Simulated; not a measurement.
C7H8OSi

Input

```
crystal:
  periodic: [false, false, false]
  atoms:
    - symbol: C
      position_ang: [-0.740502, -1.776908, 0.000000]
    - symbol: C
      position_ang: [-1.501771, -0.666403, 0.000000]
    - symbol: C
      position_ang: [-0.954587, 0.760658, -0.000000]
    - symbol: C
      position_ang: [-0.169332, 0.974692, 1.284320]
    - symbol: C
      position_ang: [1.077455, 0.506421, 1.461896]
    - symbol: C
      position_ang: [1.077455, 0.506422, -1.461896]
    - symbol: C
      position_ang: [-0.169332, 0.974692, -1.284320]
    - symbol: O
      position_ang: [0.599771, -1.849198, -0.000000]
    - symbol: Si
      position_ang: [1.633771, -0.487724, -0.000000]
    - symbol: H
      position_ang: [-1.212534, -2.765666, 0.000000]
    - symbol: H
      position_ang: [-2.584406, -0.807876, 0.000000]
    - symbol: H
      position_ang: [-1.812243, 1.446428, -0.000000]
    - symbol: H
      position_ang: [-0.710348, 1.478283, 2.095992]
    - symbol: H
      position_ang: [1.583409, 0.634041, 2.422993]
    - symbol: H
      position_ang: [3.010104, -1.040207, 0.000000]
    - symbol: H
      position_ang: [1.583409, 0.634041, -2.422993]
    - symbol: H
      position_ang: [-0.710348, 1.478283, -2.095992]
basis:
  gaussian:
    orbitals: def2-SVPD
total_charge: 0
hamiltonian:
  xc: {name: PBE0}
output: {forces: true, orbitals: {seedname: orbitals}}
```

Launched as:

```sh
dft run input.yaml --threads 8 --pin off --max-ram 13920MiB --events-out events.jsonl --progress --plain --runs-dir runs
```

Geometry: PBE0-D3(BJ)/def2-SVP.

Method: isolated molecule in a Gaussian basis; Kohn-Sham density functional theory, functional PBE0.

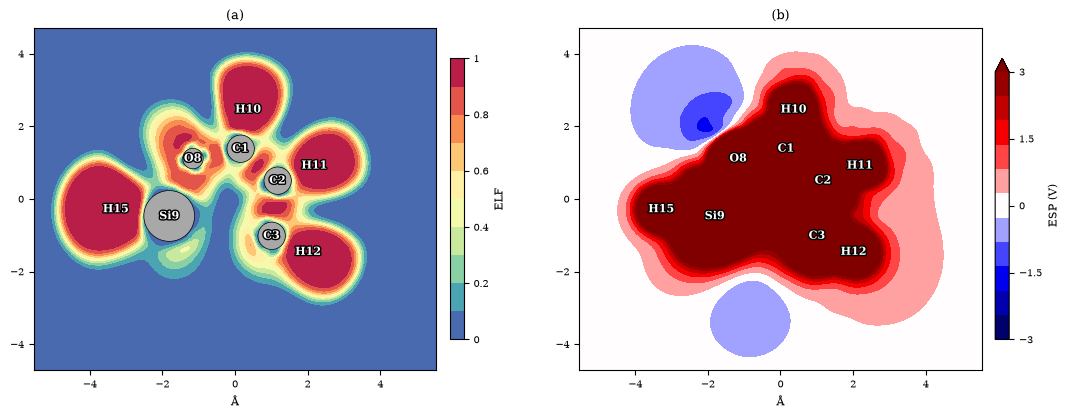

Figure 1. (a) electron localisation function; (b) molecular electrostatic potential on the plane of atoms O8, Si9 and H15. Grey discs cover the atomic cores in the ELF map.

What do the fields say about this system?

The plane passes through C, O, Si and H nuclei. C–O (1.34 Å): the ELF peaks at about 0.85 between the atoms; a polar covalent bond. C–C (1.35 Å): the ELF peaks at about 0.95 between the atoms (localised, covalent bonding). Si–O (1.71 Å): the ELF peaks at about 0.90 between the atoms (a polar covalent bond). C–H (1.09 Å): the ELF climbs to about 1 towards the hydrogen, as it does in any bond to H; a covalent bond by its length. C–C (1.53 Å): the ELF peaks at about 0.95 between the atoms: localised, covalent bonding. The ELF also peaks beside O8, away from the bonds: lone-pair regions. Outside the dense part of the molecule the potential is most negative (−1.5 V) near O8.

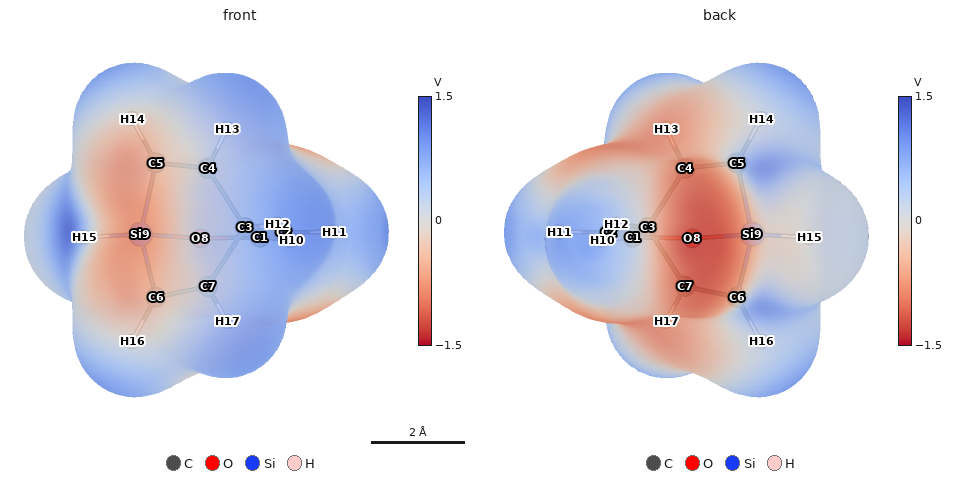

Figure 2. The electrostatic potential painted on the density surface at 0.002 e/bohr³, seen from the front and from behind; red is negative and blue positive.

Describe the electrostatic potential map.

The most negative region (about −1.2 V, or −28 kcal/mol for a unit charge) lies over O8, the most positive (about +1.1 V, or +25 kcal/mol for a unit charge) over Si9. O8 is the likeliest acceptor of a hydrogen bond.

What dipole moment does the calculation give?

Its dipole moment is 1.42 D.

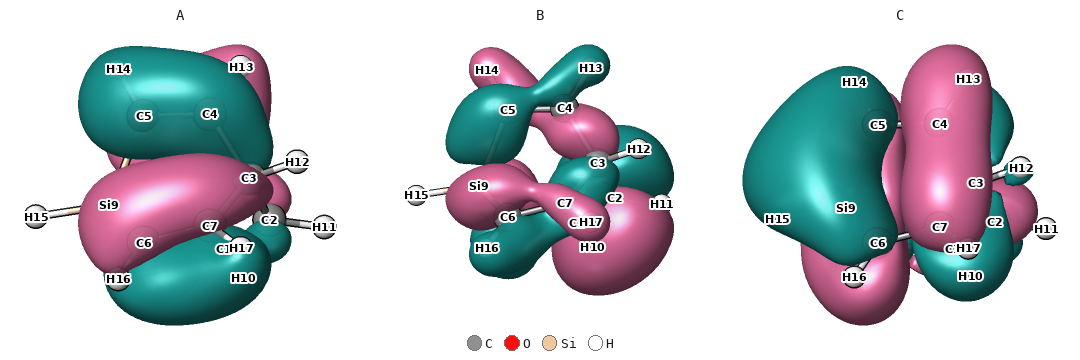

Figure 3. Three frontier orbitals at ±0.06 Å⁻³ᐟ² (teal and pink are the two phases), in no order.

Which picture is the HOMO−1, the HOMO and the LUMO?

A is the HOMO−1 (−7.61 eV). By Hirshfeld shares it lies mainly on C4 (about 20 %), C7 (about 20 %), C5 (about 20 %) and C6 (about 20 %). B is the HOMO (−6.34 eV). Its weight (Hirshfeld) is mainly on C2 (about 30 %), C1 (about 20 %) and O8 (about 15 %). C is the LUMO (−1.06 eV). Its weight (Hirshfeld) is mainly on Si9 (about 20 %), C4 (about 15 %), C7 (about 15 %), C5 (about 10 %) and C6 (about 10 %).

What is the HOMO–LUMO gap?

5.28 eV between the orbital energies.

Cost: the run behind this (17 atoms in its input) took 3.9 s of wall time on 8 threads of Intel Xeon Platinum 8488C (Sapphire Rapids). The host was shared, so the time is rough. The program was a development build.
